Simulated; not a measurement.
## Single-point calculation, with input and output: C$_{2}$H$_{5}$BrClGa

C$_{2}$H$_{5}$BrClGa, multiplicity 2, set up with UKS rPW86-PBE-d4/def2-TZVPD.

The geometry comes from this level: PBE0-D4/def2-TZVP.

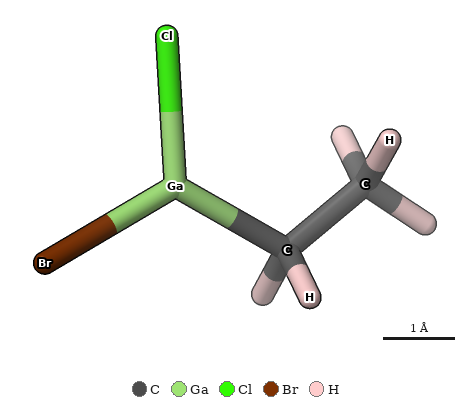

The structure as given in the input (stick view, seen at a tilt). Sticks mark near contacts. Bond lengths as drawn: Br–Ga 2.29 Å, Cl–Ga 2.14 Å, C–C 1.52 Å, C–Ga 1.96 Å and C–H 1.09 Å.

Input
```yaml
crystal:
  periodic: [false, false, false]
  atoms:
    - {symbol: C, position_ang: [0.233894, -1.176390, 0.690561]}
    - {symbol: C, position_ang: [0.538811, 0.279323, 0.368757]}
    - {symbol: Ga, position_ang: [-0.623927, 1.068273, -0.995231]}
    - {symbol: Cl, position_ang: [-2.180651, -0.055162, -1.947928]}
    - {symbol: Br, position_ang: [-0.449280, 3.232976, -1.707985]}
    - {symbol: H, position_ang: [-0.783728, -1.304586, 1.064943]}
    - {symbol: H, position_ang: [0.917222, -1.556535, 1.455006]}
    - {symbol: H, position_ang: [0.334092, -1.815968, -0.188667]}
    - {symbol: H, position_ang: [1.563836, 0.409578, 0.007879]}
    - {symbol: H, position_ang: [0.449733, 0.918491, 1.252664]}
basis:
  gaussian: {orbitals: def2-TZVPD, nuclear_model: gaussian}
magnetization: {spin_polarized: true, initial_magnetization: 1}
hamiltonian: {xc: {name: rPW86-PBE}, dispersion: d4}
output: {forces: true}
```

Run on 4 threads of Arm Neoverse V1, 23 GiB of memory available, shared host.

Run as:
```bash
dft run in.yaml --threads 4 --pin off --events-out ev --progress --plain --max-ram 10444MiB
```

Log
```
Error: a molecule whose nuclei and cores have a total charge of 100 cannot have a net charge of 0 together with 1 unpaired electrons
```

Outcome

| quantity | value |
| --- | --- |
| outcome | refused by the program |

What went wrong

A setting was made wrong on purpose: the charge and multiplicity don't fit the number of electrons. The program refused the input: “a molecule whose nuclei and cores have a total charge of 100 cannot have a net charge of 0 together with 1 unpaired electrons”

Cost: the run behind this (10 atoms in its input) lasted 0.05 s of wall time on 4 threads of Arm Neoverse V1. The machine was shared with other jobs. The program was a development build.
